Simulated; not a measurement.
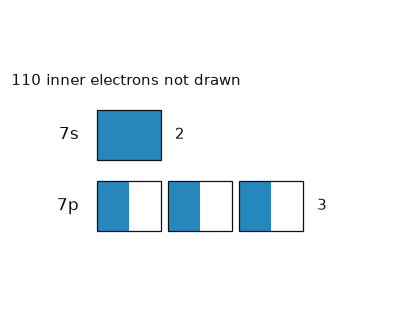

Fig. 1: The outer shells as the input fills them: a box for each of the 2l + 1 orbitals, shaded by the share of the shell that is filled, with the electron count at the right.

**Atomic calculation, with input and output: Lv⁺**

System: the livermorium ion Lv⁺ in the configuration [Rn] 5f14 6d10 7s2 7p3.
Method: scalar-relativistic Kohn-Sham, r2SCAN, spin-unpolarised, spherical densities, finite nucleus (the in-house radial solver).

### Summary

| quantity | value |
| --- | --- |
| outcome | converged |
| total energy | −51651.7119 hartree |
| kinetic energy | 70733.6403 hartree |
| electron–nucleus energy | −139729.3477 hartree |
| Hartree energy | 18073.5232 hartree |
| exchange–correlation energy | −729.527667 hartree |
| radius at density 0.001 e/bohr³ | 4.51 bohr |
| SCF iterations | 11 |
| hardware | 1 CPU thread, shared host |

### Input file
```
Z 116
configuration [Rn] 5f14 6d10 7s2 7p3
relativity scalar-relativistic
functional r2scan,r2scan
spin unpolarised
nucleus finite rms 6.1226 fm
c 137.035999084
```

Energies in input and log are in hartree, lengths in bohr (the nuclear radius in fm).

### Log
```
1s      1   2.0000       -7798.66626011
2s      1   2.0000       -1619.32973511
2p      1   6.0000       -1182.79680645
3s      1   2.0000        -439.16101016
3p      1   6.0000        -323.10915465
3d      1  10.0000        -257.82057707
4s      1   2.0000        -128.63948365
4p      1   6.0000         -91.10831227
4d      1  10.0000         -66.21529369
4f      1  14.0000         -43.84786329
5s      1   2.0000         -35.09813476
5p      1   6.0000         -22.58273362
5d      1  10.0000         -13.36276501
5f      1  14.0000          -4.98896528
6s      1   2.0000          -7.40337772
6p      1   6.0000          -3.83938564
6d      1  10.0000          -1.29179856
7s      1   2.0000          -1.09839829
7p      1   3.0000          -0.44586264
Etot -51651.711885829165
Ekin 70733.64031497098
Encl -139729.34772713666
Eh 18073.5231935068
Exc -729.5276671702863
err 3.120189919925726e-06
it 11
```

### Orbitals

| orbital | occupation | energy (eV) | ⟨r⟩ (bohr) | outer maximum (bohr) |
| --- | --- | --- | --- | --- |
| 1s | 2 | −212212.5 | 0.009131 | 0.00474 |
| 2s | 2 | −44064.2 | 0.03841 | 0.0319 |
| 2p | 6 | −32185.5 | 0.03966 | 0.0303 |
| 3s | 2 | −11950.2 | 0.1008 | 0.0930 |
| 3p | 6 | −8792.2 | 0.1118 | 0.103 |
| 3d | 10 | −7015.7 | 0.1037 | 0.0858 |
| 4s | 2 | −3500.5 | 0.2150 | 0.207 |
| 4p | 6 | −2479.2 | 0.2444 | 0.234 |
| 4d | 10 | −1801.8 | 0.2529 | 0.238 |
| 4f | 14 | −1193.2 | 0.2393 | 0.200 |
| 5s | 2 | −955.069 | 0.4230 | 0.411 |
| 5p | 6 | −614.507 | 0.4932 | 0.475 |
| 5d | 10 | −363.619 | 0.5530 | 0.521 |
| 6s | 2 | −201.456 | 0.8442 | 0.802 |
| 5f | 14 | −135.757 | 0.6399 | 0.565 |
| 6p | 6 | −104.475 | 1.053 | 0.975 |
| 6d | 10 | −35.152 | 1.401 | 1.21 |
| 7s | 2 | −29.889 | 1.943 | 1.74 |
| 7p | 3 | −12.133 | 2.816 | 2.42 |

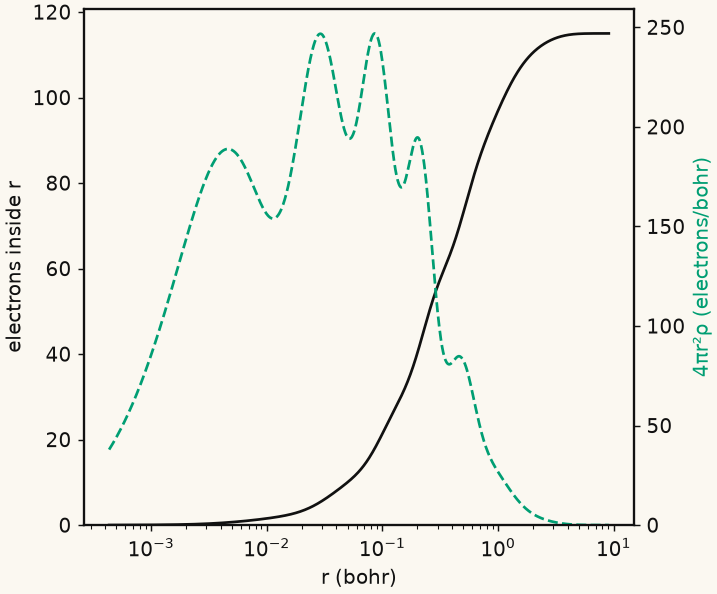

Fig. 2: The number of electrons inside radius r (solid) and the radial density 4πr²ρ (dashed). The count levels off at 115 electrons. Half of them lie within 0.316 bohr, 90 % within 1.31 bohr and 99 % within 3.12 bohr. The radial density has minima at 0.0113, 0.0522, 0.145 and 0.377 bohr, where the count stands at 1.8, 10.4, 30.1 and 62.7; these part the shells that the density resolves.

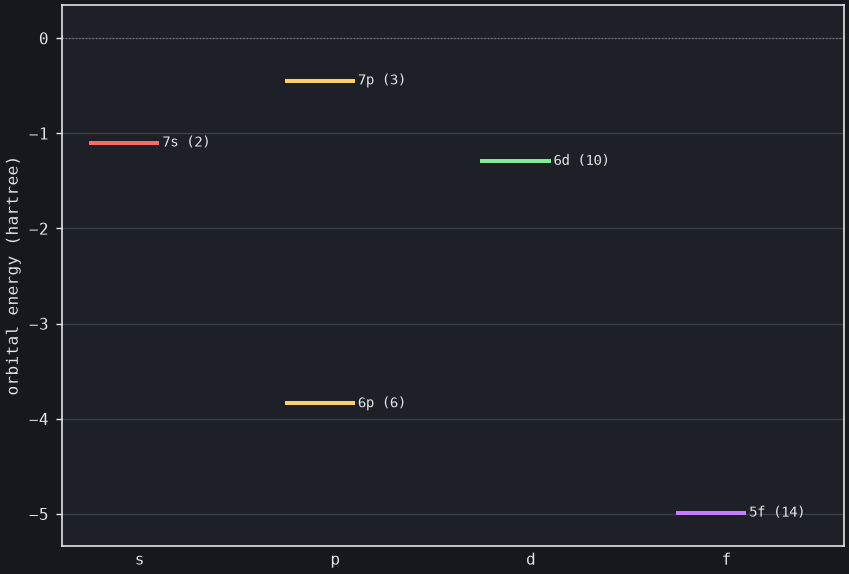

Fig. 3: The outer levels are drawn by angular momentum (occupations in brackets). The highest occupied level is 7p at −0.446 hartree. From the top down the occupied levels run 7p (−0.446 hartree), 7s (−1.10 hartree), 6d (−1.29 hartree), 6p (−3.84 hartree), 5f (−4.99 hartree).

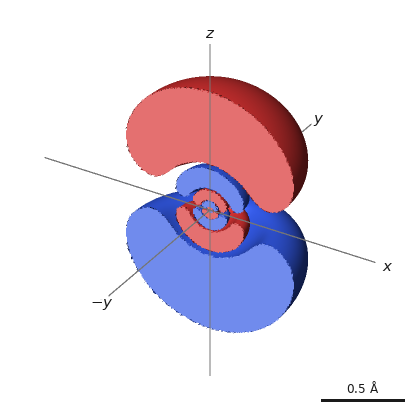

Fig. 4: The 6p(z) orbital. The radial function comes from the spherical calculation and is multiplied by a real spherical harmonic; the overall sign is chosen so that the largest lobe of P(r) is positive; at the scalar-relativistic level it is the large component. The surface of constant |ψ| that holds about 85 % of the electron is drawn, red where ψ is positive and blue where it is negative, with the half in front of the xz plane cut away and the cut face painted. It has the nodal plane xy and 4 radial nodes, at r = 0.0431, 0.122, 0.271 and 0.576 bohr. The outermost maximum of P² lies at 0.975 bohr, ⟨r⟩ = 1.05 bohr, 90 % of the charge lies within 1.49 bohr, and the eigenvalue is −104.5 eV, with 6 electrons in the shell.

Cost: the run behind this took 0.15 s on one thread (processor not recorded).
